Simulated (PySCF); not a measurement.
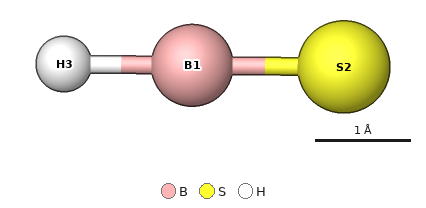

Fig. 1: The structure (ball-and-stick view, seen at a tilt; atoms are numbered from 1 in the order of the input).

# Single-point calculation, with input and output: BHS

The run: single-point calculation of BHS (hydrogen boron sulfide), SMILES B=S. Method and program: RPA (PBE)/def2-TZVPPD, RKS (PySCF 2.14.0).

A bond length was changed on purpose from its optimised value.

## Input file (input.py)
```python
from pyscf import gto, dft
from pyscf.gw.rpa import RPA

mol = gto.M(
    atom='mol.xyz',
    verbose=3,
    max_memory=1860,
    basis='def2-tzvppd',
)

myscf = dft.RKS(mol, xc='pbe')
myscf.grids.level = 5
myscf.conv_tol = 1e-10
myscf.kernel()
if not myscf.converged:
    myscf = myscf.newton().run(myscf.mo_coeff, myscf.mo_occ)

rpa = RPA(myscf, frozen=6)
rpa.kernel()
e_exx = myscf.to_hf().energy_tot(myscf.make_rdm1())
energy = e_exx + rpa.e_corr
print('E(%s) = %.9f' % ('PBE', energy))
```

## File mol.xyz
```
3
BHS
B      0.009618     0.003218    -0.033820
S      0.447448     0.165418    -1.561860
H     -0.360510    -0.133080     1.258530
```

Hardware: 1 thread of Arm Neoverse V2, 24 GiB of memory available, shared host.

Command:
```bash
OMP_NUM_THREADS=1 python input.py
```

## The program's output
```
converged SCF energy = -423.445253508793
E(RPA) = -423.257590560701  E_corr = -0.458787344487144  E_hf = -422.798803216214
E(PBE) = -423.254980056
```

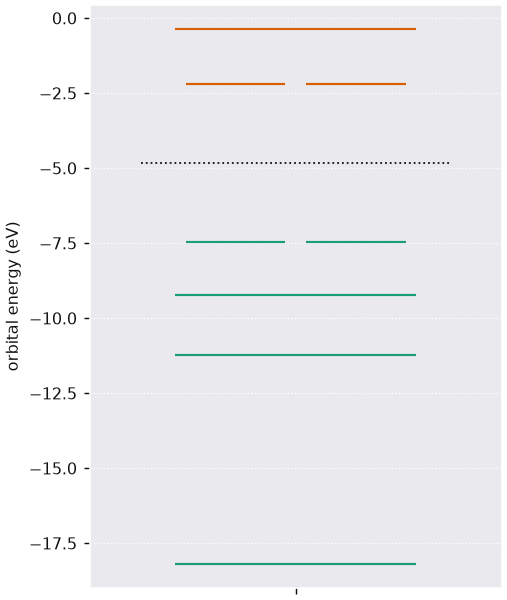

Fig. 2: Orbital energies near the frontier (SCF reference); the dotted line parts filled from empty levels, and levels within 0.02 eV of each other stand side by side. Highest filled −7.47 eV, lowest empty −2.18 eV, 5.29 eV apart.

## Results in brief

```json
{"quantity": "outcome", "value": "converged"}
{"quantity": "total energy", "value": "−423.254980 hartree"}
{"quantity": "SCF energy", "value": "−423.445254 hartree"}
{"quantity": "correlation energy", "value": "−0.458787 hartree"}
{"quantity": "basis functions", "value": "105"}
{"quantity": "HOMO of the SCF reference", "value": "−7.47 eV"}
{"quantity": "LUMO of the SCF reference", "value": "−2.18 eV"}
{"quantity": "wall time", "value": "7.2 s"}
{"quantity": "peak memory", "value": "0.51 GiB"}
```
